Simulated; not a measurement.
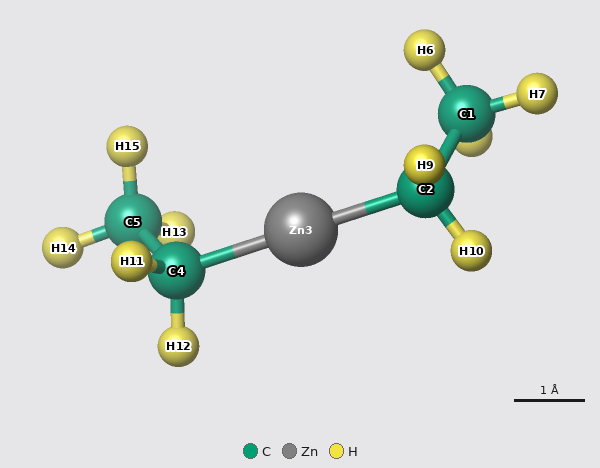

The input geometry (ball-and-stick view, seen at a tilt; atoms are numbered from 1 in the order of the input). Sticks mark near contacts.

**Run report: C₄H₁₀Zn, single-point calculation**

C₄H₁₀Zn, SMILES CC[Zn]CC, computed with r2SCAN/def2-SVP, RKS.

The geometry was optimised with r2SCAN/def2-SVP.

**The input**
```yaml
crystal:
  periodic: [false, false, false]
  atoms:
    - {symbol: C, position_ang: [0.233956, 1.978221, 1.804346]}
    - {symbol: C, position_ang: [1.038859, 0.679859, 1.673932]}
    - {symbol: Zn, position_ang: [0.518120, -0.476863, 0.192639]}
    - {symbol: C, position_ang: [0.004354, -1.639912, -1.286132]}
    - {symbol: C, position_ang: [-1.156676, -1.129073, -2.147338]}
    - {symbol: H, position_ang: [-0.841812, 1.786914, 1.957058]}
    - {symbol: H, position_ang: [0.569326, 2.595197, 2.657826]}
    - {symbol: H, position_ang: [0.318163, 2.611710, 0.905013]}
    - {symbol: H, position_ang: [0.964786, 0.095624, 2.611322]}
    - {symbol: H, position_ang: [2.115636, 0.913914, 1.567677]}
    - {symbol: H, position_ang: [-0.244326, -2.636051, -0.872143]}
    - {symbol: H, position_ang: [0.896592, -1.808499, -1.919384]}
    - {symbol: H, position_ang: [-0.930253, -0.156119, -2.615623]}
    - {symbol: H, position_ang: [-1.406460, -1.824640, -2.969137]}
    - {symbol: H, position_ang: [-2.080264, -0.990291, -1.560038]}
basis:
  gaussian:
    orbitals: def2-SVP
total_charge: 0
hamiltonian:
  xc: {name: r2SCAN}
```

Run on 8 threads of Arm Neoverse V1, 24 GiB of memory available, shared host.

Run as:
```bash
dft run input.yaml --threads 8 --pin off --max-ram 17400MiB --events-out events.jsonl --progress --plain --runs-dir runs
```

**Output**
```
Functional definition: r2SCAN
  name "r2SCAN"
  parameter k0 = 0.174
  parameter k1 = 0.065
  parameter a1 = 4.9479
  exchange = r2scan_x(k0 = k0, k1 = k1, a1 = a1)
  correlation = r2scan_c
1570 factors; their error is unknown
mean field evaluation 1: about -52698.8639 eV, gradient 9.0e1 eV
mean field evaluation 2: about -52673.4896 eV, gradient 1.4e2 eV
mean field evaluation 4: about -52717.4167 eV, gradient 8.3e0 eV
mean field evaluation 8: about -52717.5289 eV, gradient 2.2e-1 eV
mean field evaluation 16: about -52717.4567 eV, gradient 5.9e-4 eV
mean field -52717.45671792 eV, -1937.3308012080 hartree, gradient 1.3e-5 eV, S^2 0.000000; 0 other end points of the search recorded, 0 dependent functions left out
reference -52717.45673245 eV, -1937.3308017419 hartree; 32, 32 occupied and 105, 105 virtual orbitals, 1570 factors
Total energy: -52717.45673245 eV, -1937.3308017419 hartree
```

**Key numbers**

- outcome: converged
- total energy: −1937.330802 hartree
- basis functions: 137
- SCF solution under orbital rotations: stable
- wall time: 2 s (CPU time 13 s)
- peak memory: 0.24 GiB
